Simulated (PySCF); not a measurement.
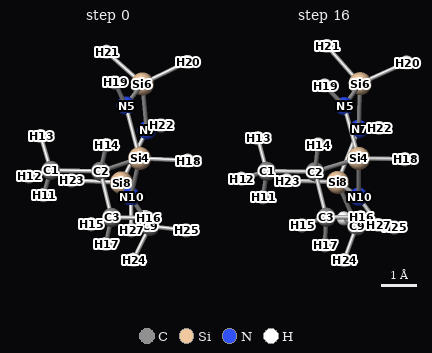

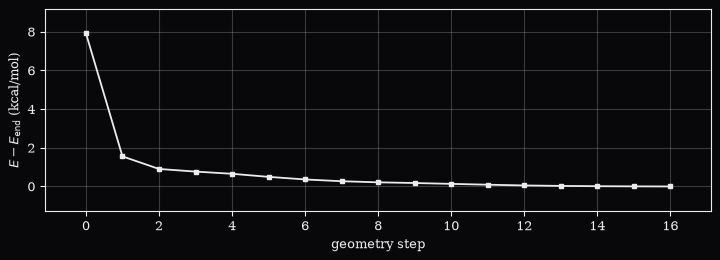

First and last geometry of a relaxation of C4H17N3Si3, with the history of the run. A ball-and-stick model, seen from a free direction.

The start comes from GFN2-xTB. Its atoms were then displaced at random by about 0.01 Å.

Computed with PBE0-D3(BJ)/def2-SVP geometry optimisation, gas phase in PySCF 2.14.0, density-fitted response routines. 

Question: What do the curves and the structures tell?

Answer: It converged. The energy falls by 7.93 kcal/mol in 16 geometry steps. The largest move after the best rigid fit is that of an H atom, 0.93 Å. Largest moves by element: H 0.93 Å, N 0.35 Å, C 0.27 Å, Si 0.17 Å. Near-neighbour distances that change, for instance: C–Si 1.941 → 1.888 Å, C–H 1.054 → 1.103 Å, N–Si 1.698 → 1.739 Å, H–Si 1.473 → 1.500 Å. Bond angles that change, for instance: H–Si–H 112.1° → 106.5°, Si–N–Si 125.0° → 130.0°, Si–N–Si 125.8° → 121.7°. Among other motions, torsion angles change about N–Si by about 30°, N–Si by about 30°. Cost: 28 min on 1 thread of Intel(R) Xeon(R) Processor @ 2.50GHz (shared host).
